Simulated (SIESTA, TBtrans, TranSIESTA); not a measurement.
**Transport through 11 atomic layers of Si(001), Si-terminated, between Al(100) leads (relaxed at zero bias, lead layers held)**

A study of how the conductance of 11 atomic layers of Si(001), Si-terminated, between Al(100) leads (relaxed at zero bias, lead layers held) changes with the level of theory. The current runs along the third cell vector; the first and last atoms are layers of the leads.

Program: SIESTA 5.4.2, TranSIESTA 5.4.2 and TBtrans 5.4.2. Level of theory: PBE, numerical atomic orbitals (DZP), PseudoDojo norm-conserving files converted to PSML; other levels are named step by step, in the first sound run; inputs show where later runs differ. Results are calculated unless marked as measured.

### 1. The structure

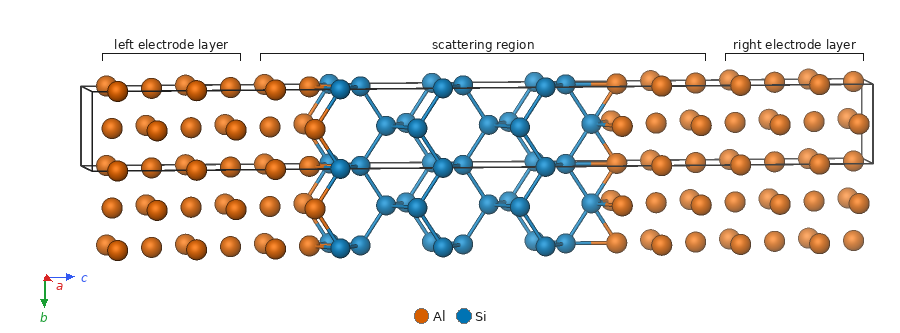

The starting structure, seen from the side, with the c axis across the page (aluminium orange, silicon blue). 1×2×1 cells are drawn. Some periodic images of atoms are drawn too.

The cell holds 37 atoms: 26 Al and 11 Si. Cell: a = 4.040 Å, b = 4.040 Å, c = 39.959 Å, α = 90.0°, β = 90.0°, γ = 90.0°. Regions: left electrode layer, 8 atoms (8 Al); scattering region, 21 atoms (10 Al and 11 Si); right electrode layer, 8 atoms (8 Al). The structure's axis is c.

### 2. Relaxation with the leads held

Contact distances set the coupling to the leads, so they are relaxed before any transport step; the lead layers are held so that they stay copies of the electrode cell.

Input file RELAX.fdf:

```
SystemLabel RELAX
NumberOfAtoms 37
NumberOfSpecies 2
%block ChemicalSpeciesLabel
  1 13 Al
  2 14 Si
%endblock ChemicalSpeciesLabel
LatticeConstant 1.0 Ang
%block LatticeVectors
  4.040000 0.000000 0.000000
  0.000000 4.040000 0.000000
  0.000000 0.000000 39.959286
%endblock LatticeVectors
AtomicCoordinatesFormat Ang
%block AtomicCoordinatesAndAtomicSpecies
  0.000000 0.000000 1.010000 1
  2.020000 2.020000 1.010000 1
  2.020000 0.000000 3.030000 1
  0.000000 2.020000 3.030000 1
  0.000000 0.000000 5.050000 1
  2.020000 2.020000 5.050000 1
  2.020000 0.000000 7.070000 1
  0.000000 2.020000 7.070000 1
  0.000000 0.000000 9.090000 1
  2.020000 2.020000 9.090000 1
  2.020000 0.000000 11.110000 1
  0.000000 2.020000 11.110000 1
  0.000000 0.000000 12.405994 2
  2.020000 0.000000 13.718724 2
  2.020000 2.020000 15.031454 2
  0.000000 2.020000 16.344183 2
  0.000000 0.000000 17.656913 2
  2.020000 0.000000 18.969643 2
  2.020000 2.020000 20.282373 2
  0.000000 2.020000 21.595103 2
  0.000000 0.000000 22.907833 2
  2.020000 0.000000 24.220563 2
  2.020000 2.020000 25.533293 2
  2.020000 0.000000 26.829286 1
  0.000000 2.020000 26.829286 1
  0.000000 0.000000 28.849286 1
  2.020000 2.020000 28.849286 1
  2.020000 0.000000 30.869286 1
  0.000000 2.020000 30.869286 1
  0.000000 0.000000 32.889286 1
  2.020000 2.020000 32.889286 1
  2.020000 0.000000 34.909286 1
  0.000000 2.020000 34.909286 1
  0.000000 0.000000 36.929286 1
  2.020000 2.020000 36.929286 1
  2.020000 0.000000 38.949286 1
  0.000000 2.020000 38.949286 1
%endblock AtomicCoordinatesAndAtomicSpecies
XC.Functional GGA
XC.Authors PBE
PAO.BasisSize DZP
PAO.EnergyShift 0.01 Ry
PAO.SplitNorm 0.15
Mesh.Cutoff 250 Ry
ElectronicTemperature 800 K
Spin non-polarized
MaxSCFIterations 70
SCF.MustConverge true
SCF.DM.Tolerance 0.001
SCF.H.Tolerance 0.01 eV
SCF.Mixer.Method Pulay
SCF.Mixer.Weight 0.05
SCF.Mixer.History 10
WriteMullikenPop 1
%block kgrid.MonkhorstPack
  4 0 0 0.0
  0 4 0 0.0
  0 0 1 0.0
%endblock kgrid.MonkhorstPack
Diag.ParallelOverK true
MD.TypeOfRun Broyden
MD.Steps 16
MD.MaxForceTol 0.08 eV/Ang
MD.MaxDispl 0.15 Ang
Geometry.Must.Converge false
WriteForces true
WriteMDXmol true
%block Geometry.Constraints
  atom [1 -- 8]
  atom [30 -- 37]
%endblock Geometry.Constraints
```

Launch:

```console
$ OMP_NUM_THREADS=1 mpirun -n 4 siesta RELAX.fdf > relax.out
```

Output:

```text
[set-up: chosen lines alone; mixer, timer, moment and ruler lines and repeats of a warning are left out throughout]
                           *  WELCOME TO SIESTA  *
reinit: Reading from file RELAX.fdf
reinit: System Label: RELAX
%block PAO.Basis                 # Define Basis set
# WARNING: This information might be incomplete!
Al                    2                    # Species label, number of l-shells
 n=3   0   2                         # n, l, Nzeta
   6.130      4.449
   1.000      1.000
 n=3   1   2 P   1                   # n, l, Nzeta, Polarization, NzetaPol
   7.969      5.883
   1.000      1.000
Si                    2                    # Species label, number of l-shells
 n=3   0   2                         # n, l, Nzeta
   5.392      3.847
   1.000      1.000
 n=3   1   2 P   1                   # n, l, Nzeta, Polarization, NzetaPol
   6.844      4.952
   1.000      1.000
%endblock PAO.Basis
siesta: System type = bulk
initatomlists: Number of atoms, orbitals, and projectors:     37   481   666
redata: Spin configuration                          = none
redata: Mesh Cutoff                                 =   250.0000 Ry
redata: Max. number of SCF Iter                     =       70
Total number of electrons:   122.000000
siesta: k-grid: Number of k-points = 11
  [ 1 -- 8 ]
  [ 30 -- 37 ]
                        Begin Broyden opt. move =      0
Attempting to read DM from file... Failed...
InitMesh: MESH = 40 x 40 x 384 = 614400
InitMesh: Mesh cutoff (required, used) =   250.000   255.228 Ry
[...]
iscf     Eharris(eV)        E_KS(eV)     FreeEng(eV)     dDmax    Ef(eV) dHmax(eV)
   scf:    1    -2793.373294    -2891.505118    -2891.680732  1.734650 -4.667631 18.775766
   scf:    2    -2397.116152    -2752.003472    -2752.199722  0.044181 -4.449921 86.064796
   scf:    3    -2872.868061    -2898.189364    -2898.370557  0.032844 -4.586511  8.261077
   scf:    4    -2899.637749    -2899.293503    -2899.475937  0.005584 -4.576849  1.664580
   scf:    5    -2899.195772    -2899.357449    -2899.542737  0.005874 -4.560539  1.858387
   scf:    6    -2899.389150    -2899.412330    -2899.596036  0.000984 -4.567952  0.488899
   scf:    7    -2899.421900    -2899.420127    -2899.603711  0.001831 -4.567820  0.702308
   scf:    8    -2899.492424    -2899.466662    -2899.650819  0.007728 -4.562010  0.226357
   scf:    9    -2899.495424    -2899.483851    -2899.667803  0.007632 -4.561455  0.236372
   scf:   10    -2899.486530    -2899.486329    -2899.670375  0.005160 -4.560776  0.420068
   scf:   11    -2899.480907    -2899.487763    -2899.672243  0.001041 -4.558531  0.334376
   scf:   12    -2899.491504    -2899.490294    -2899.674509  0.001226 -4.559594  0.046141
[... 121 or more further cycles, with the geometry moves between them ...]
   scf:    3   -25223.846719    -1732.153278    -1732.388344 17.269768 -4.801612225.124969
   scf:    4    -3211.274386    -2746.563605    -2746.735748  0.105275 -4.746504 83.966222
   scf:    5    -2937.119520    -2895.232935    -2895.419400  0.034149 -4.616769 15.401430
   scf:    6    -2888.141941    -2898.465413    -2898.658070  0.023352 -4.589910  9.567075
   scf:    7    -2900.188087    -2900.495953    -2900.689221  0.009390 -4.599008  0.986863
   scf:    8    -2899.459147    -2900.120196    -2900.312612  0.005056 -4.600940  4.211090
   scf:    9    -2900.651530    -2900.479655    -2900.672899  0.003515 -4.599649  1.367280
   scf:   10    -2900.034469    -2900.404054    -2900.597954  0.003335 -4.595800  2.278986
   scf:   11    -2900.559542    -2900.504448    -2900.698170  0.001316 -4.597256  0.851998
   scf:   12    -2900.499791    -2900.518191    -2900.711675  0.001080 -4.598593  0.351029
   scf:   13    -2900.520718    -2900.520895    -2900.714445  0.000363 -4.598351  0.010018
   scf:   14    -2900.520916    -2900.520909    -2900.714454  0.000162 -4.598503  0.005930
SCF Convergence by DM+H criterion
max |DM_out - DM_in|         :     0.0001615787
max |H_out - H_in|      (eV) :     0.0059300198
SCF cycle converged after 14 iterations
[...]
siesta: E_KS(eV) =            -2900.5209
[...]
Max    0.072610    constrained
[...]
outcoor: Relaxed atomic coordinates (Ang):
[...]
siesta: Final energy (eV):
siesta:  Band Struct. =   -1134.410459
siesta:       Kinetic =    1055.612895
siesta:       Hartree =     122.212668
siesta:         Edftu =       0.000000
siesta:       Eso     =       0.000000
siesta:    Ext. field =       0.000000
siesta:         Exch. =   -1058.736529
siesta:         Corr. =    -168.588275
siesta:     Bulk bias =       0.000000
siesta:   Exch.-corr. =   -1227.324804
siesta:  Ion-electron =   -1185.293019
siesta:       Ion-ion =   -1665.728649
siesta:       Ekinion =       0.000000
siesta: D3 dispersion =       0.000000
siesta:         Total =   -2900.520909
siesta:         Fermi =      -4.598503
[...]
WARNING: BASIS_ENTHALPY and BASIS_HARRIS_ENTHALPY files are deprecated. They will be removed in future releases.
[...]
Job completed
Job completed
```

Run time: 12 min. Hardware: 4 MPI ranks of Arm Neoverse V2, shared host; peak memory 1.7 GiB.

The steps of the relaxation:

| step | energy less that of the first step (eV) |
| --- | --- |
| 1 | 0.0000 |
| 2 | -0.4170 |
| 3 | -0.8977 |
| 4 | -0.9055 |
| 5 | -0.9827 |
| 6 | -0.9971 |
| 7 | -1.0145 |
| 8 | -1.0204 |

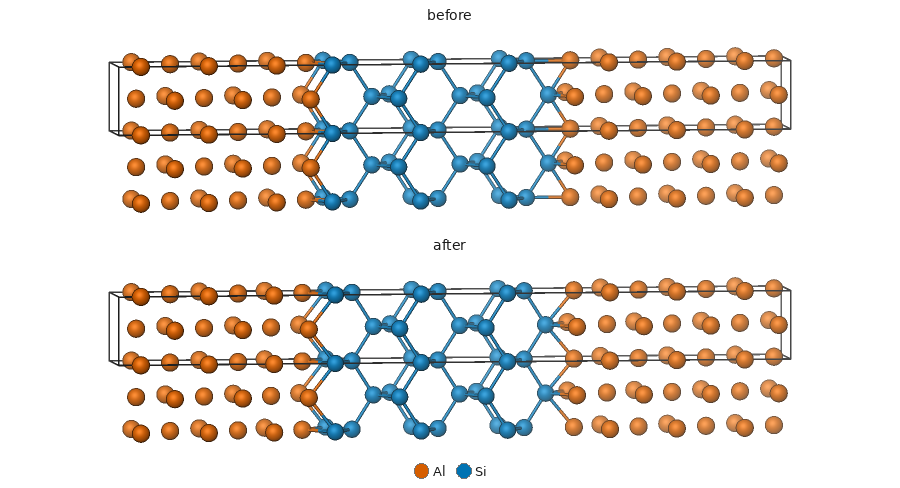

Before and after, at one scale.

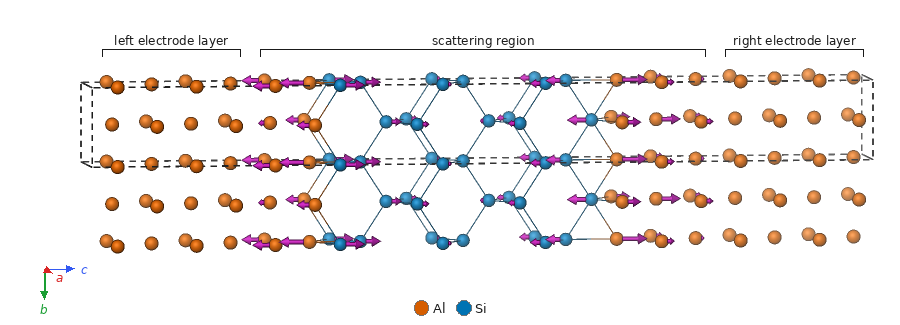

Displacements in the relaxation, exaggerated; the longest in the cell stands for 0.22 Å. 1×2×1 cells are drawn. Some periodic images of atoms are drawn too.

The atoms that moved most (Å):

| atom | dx | dy | dz | length |
| --- | --- | --- | --- | --- |
| Al24 | 0.000 | 0.000 | 0.217 | 0.217 |
| Al11 | 0.000 | 0.000 | -0.215 | 0.215 |
| Si13 | 0.000 | 0.000 | 0.168 | 0.168 |
| Si23 | 0.000 | 0.000 | -0.166 | 0.166 |
| Al27 | 0.000 | 0.000 | 0.165 | 0.165 |
| Al9 | 0.000 | 0.000 | -0.153 | 0.153 |
| Si14 | 0.000 | 0.000 | 0.132 | 0.132 |
| Si22 | 0.000 | 0.000 | -0.131 | 0.131 |

The relaxed structure:

```xyz
37
Lattice="4.0400 0.0000 0.0000 0.0000 4.0400 0.0000 0.0000 0.0000 39.9593" Properties=species:S:1:pos:R:3 pbc="T T T"
Al    0.0000    0.0000    1.0100
Al    2.0200    2.0200    1.0100
Al    2.0200    0.0000    3.0300
Al    0.0000    2.0200    3.0300
Al    0.0000    0.0000    5.0500
Al    2.0200    2.0200    5.0500
Al    2.0200    0.0000    7.0700
Al    0.0000    2.0200    7.0700
Al    0.0000    0.0000    8.9372
Al    2.0200    2.0200    9.0350
Al    2.0200    0.0000   10.8947
Al    0.0000    2.0200   10.9966
Si    0.0000    0.0000   12.5740
Si    2.0200    0.0000   13.8505
Si    2.0200    2.0200   15.1206
Si    0.0000    2.0200   16.4011
Si    0.0000    0.0000   17.6877
Si    2.0200    0.0000   18.9697
Si    2.0200    2.0200   20.2517
Si    0.0000    2.0200   21.5381
Si    0.0000    0.0000   22.8188
Si    2.0200    0.0000   24.0895
Si    2.0200    2.0200   25.3676
Al    2.0200    0.0000   27.0466
Al    0.0000    2.0200   26.9453
Al    0.0000    0.0000   28.9132
Al    2.0200    2.0200   29.0141
Al    2.0200    0.0000   30.8970
Al    0.0000    2.0200   30.9267
Al    0.0000    0.0000   32.8893
Al    2.0200    2.0200   32.8893
Al    2.0200    0.0000   34.9093
Al    0.0000    2.0200   34.9093
Al    0.0000    0.0000   36.9293
Al    2.0200    2.0200   36.9293
Al    2.0200    0.0000   38.9493
Al    0.0000    2.0200   38.9493
```

Numbers from this step:

```yaml
free_energy: -2900.7145 eV
fermi_energy: -4.599 eV
orbitals: 481
largest_force_component_on_a_free_atom: 0.07261 eV/Å
geometry_steps: 9
```

The path lists 8 of the run's 9 geometries; the energy of the last one is missing from the table. From the first geometry to the last the energy changes by -1.03 eV.

### 3. The electrode

This step: PBE, numerical atomic orbitals (DZP), PseudoDojo norm-conserving files converted to PSML; periodic bulk run (SIESTA 5.4.2).

System of this step: principal layer of the lead. Symmetry: Fm-3m, No. 225, cubic system. The conventional cell has a = 4.040 Å, b = 4.040 Å, c = 4.040 Å, α = 90.00°, β = 90.00°, γ = 90.00°. Al has 12 Al at 2.86 Å nearest.

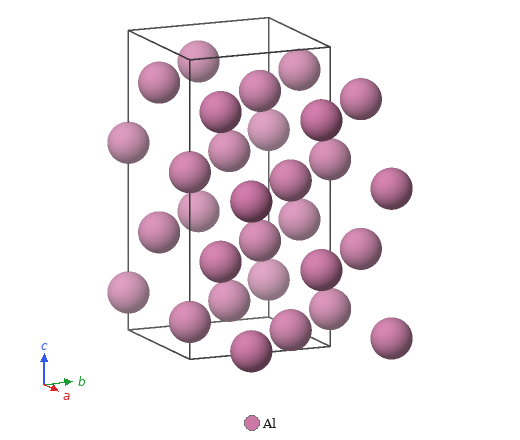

The cell of this step (aluminium pink). 2×1×1 cells are drawn. Some periodic images of atoms are drawn too.

The half-infinite leads enter through self-energies, which come from the Hamiltonian of one bulk principal layer. This run also gives the lead's Fermi level, to which the junction is matched.

Input file ELEC.fdf:

```
SystemLabel ELEC
NumberOfAtoms 8
NumberOfSpecies 2
%block ChemicalSpeciesLabel
  1 13 Al
  2 14 Si
%endblock ChemicalSpeciesLabel
LatticeConstant 1.0 Ang
%block LatticeVectors
  4.040000 0.000000 0.000000
  0.000000 4.040000 0.000000
  0.000000 0.000000 8.080000
%endblock LatticeVectors
AtomicCoordinatesFormat Ang
%block AtomicCoordinatesAndAtomicSpecies
  0.000000 0.000000 1.010000 1
  2.020000 2.020000 1.010000 1
  2.020000 0.000000 3.030000 1
  0.000000 2.020000 3.030000 1
  0.000000 0.000000 5.050000 1
  2.020000 2.020000 5.050000 1
  2.020000 0.000000 7.070000 1
  0.000000 2.020000 7.070000 1
%endblock AtomicCoordinatesAndAtomicSpecies
XC.Functional GGA
XC.Authors PBE
PAO.BasisSize DZP
PAO.EnergyShift 0.01 Ry
PAO.SplitNorm 0.15
Mesh.Cutoff 250 Ry
ElectronicTemperature 300 K
Spin non-polarized
MaxSCFIterations 200
SCF.MustConverge true
SCF.DM.Tolerance 0.0001
SCF.H.Tolerance 0.001 eV
SCF.Mixer.Method Pulay
SCF.Mixer.Weight 0.05
SCF.Mixer.History 10
WriteMullikenPop 1
%block kgrid.MonkhorstPack
  6 0 0 0.0
  0 6 0 0.0
  0 0 12 0.0
%endblock kgrid.MonkhorstPack
Diag.ParallelOverK true
TS.HS.Save true
TS.DE.Save true
```

Launch:

```console
$ OMP_NUM_THREADS=1 mpirun -n 4 siesta ELEC.fdf > dzp.lead.out
```

Output:

```text
[set-up: chosen lines alone; mixer, timer, moment and ruler lines and repeats of a warning are left out throughout]
                           *  WELCOME TO SIESTA  *
reinit: Reading from file ELEC.fdf
reinit: System Label: ELEC
%block PAO.Basis                 # Define Basis set
# WARNING: This information might be incomplete!
Al                    2                    # Species label, number of l-shells
 n=3   0   2                         # n, l, Nzeta
   6.130      4.449
   1.000      1.000
 n=3   1   2 P   1                   # n, l, Nzeta, Polarization, NzetaPol
   7.969      5.883
   1.000      1.000
Si                    2                    # Species label, number of l-shells
 n=3   0   2                         # n, l, Nzeta
   5.392      3.847
   1.000      1.000
 n=3   1   2 P   1                   # n, l, Nzeta, Polarization, NzetaPol
   6.844      4.952
   1.000      1.000
%endblock PAO.Basis
siesta: System type = bulk
initatomlists: Number of atoms, orbitals, and projectors:      8   104   144
redata: Spin configuration                          = none
redata: Mesh Cutoff                                 =   250.0000 Ry
redata: Max. number of SCF Iter                     =      200
Total number of electrons:    24.000000
siesta: k-grid: Number of k-points = 240
Attempting to read DM from file... Failed...
InitMesh: MESH = 40 x 40 x 80 = 128000
InitMesh: Mesh cutoff (required, used) =   250.000   270.931 Ry
[...]
iscf     Eharris(eV)        E_KS(eV)     FreeEng(eV)     dDmax    Ef(eV) dHmax(eV)
   scf:    1     -481.147453     -503.927967     -503.934784  1.649032 -4.636095  0.067310
   scf:    2     -503.929776     -503.928872     -503.935675  0.001825 -4.638046  0.063763
   scf:    3     -503.944680     -503.936961     -503.943513  0.031350 -4.674438  0.000718
   scf:    4     -503.936961     -503.936961     -503.943513  0.000088 -4.674454  0.000393
SCF Convergence by DM+H criterion
max |DM_out - DM_in|         :     0.0000877021
max |H_out - H_in|      (eV) :     0.0003925627
SCF cycle converged after 4 iterations
[...]
siesta: E_KS(eV) =             -503.9370
[...]
Max    0.000000    constrained
[...]
siesta: Final energy (eV):
siesta:  Band Struct. =    -218.886643
siesta:       Kinetic =     184.733382
siesta:       Hartree =       0.758934
siesta:         Edftu =       0.000000
siesta:       Eso     =       0.000000
siesta:    Ext. field =       0.000000
siesta:         Exch. =    -201.165648
siesta:         Corr. =     -34.619771
siesta:     Bulk bias =       0.000000
siesta:   Exch.-corr. =    -235.785420
siesta:  Ion-electron =    -168.999287
siesta:       Ion-ion =    -284.644571
siesta:       Ekinion =       0.000000
siesta: D3 dispersion =       0.000000
siesta:         Total =    -503.936961
siesta:         Fermi =      -4.674454
[...]
WARNING: BASIS_ENTHALPY and BASIS_HARRIS_ENTHALPY files are deprecated. They will be removed in future releases.
[...]
Mulliken Atomic Populations:
Atom #   charge [q] valence [e]  Species
     1     0.000000    3.000000  Al
     2     0.000000    3.000000  Al
     3     0.000000    3.000000  Al
     4    -0.000000    3.000000  Al
     5     0.000000    3.000000  Al
     6    -0.000000    3.000000  Al
     7    -0.000000    3.000000  Al
     8    -0.000000    3.000000  Al
--------------------
 Total     0.000000
[...]
Job completed
Job completed
```

Elapsed: 12 s, on 4 MPI ranks; peak memory 0.86 GiB.

Numbers from this step:

| Item | Value |
| --- | --- |
| free energy | -503.9435 eV |
| Fermi energy | -4.674 eV |
| orbitals | 104 |
| largest coupling past the next principal layer | 0 eV |

SIESTA lists orbital radii in bohr. The longest on the lead's atoms, 7.97 bohr, is 4.22 Å, so two such orbitals overlap up to 8.43 Å; the nearest atoms of layers two apart are 10.30 Å apart. The projectors of the pseudopotentials let the Hamiltonian reach a little farther than the overlap.

A principal layer may touch only the next one. The stored Hamiltonian has no element past the next layer.

(Continued in part 2 of 4.)

[Logs are printed without paths, hosts, clocks, repeated set-up lines and the standing remarks that a program may print on its own settings, such as how far it seeks lower states.]

[Hosts, paths, dates, database ids (printed as entryN), source tags and the programs' standing remarks are cut or masked in the printed files.]

[The hand estimate by Mott's formula is printed only where it lies within 25 % of the full integral.]
